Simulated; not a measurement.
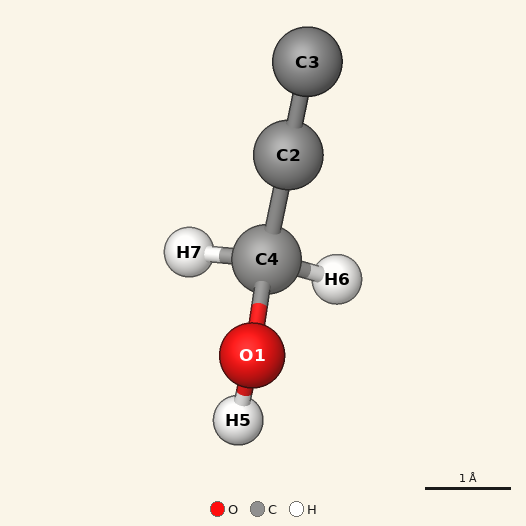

Orthographic view with a scale bar. Charge −1, singlet. The computed structure is the end point of a PBE0-D4/def2-TZVPD optimisation. No frequency run is at hand to confirm it as a minimum.

Reconstruct the coordinates (Å) as seen: x to the right, y up, z towards the viewer, origin at the mean of the atomic positions.

```xyz
7
C3H3O
O   -0.19  -1.19   0.63
C    0.24   1.18   0.44
C    0.46   2.28   0.97
C   -0.02  -0.05  -0.27
H   -0.36  -1.95   0.06
H    0.81  -0.29  -0.96
H   -0.93   0.03  -0.88
```

Cost: the PBE0-D4/def2-TZVPD run behind this (7 atoms in its input) took 28 s (wall time) on 2 threads of Arm Neoverse V2. The host was shared, so the time is rough. The program was a development build.
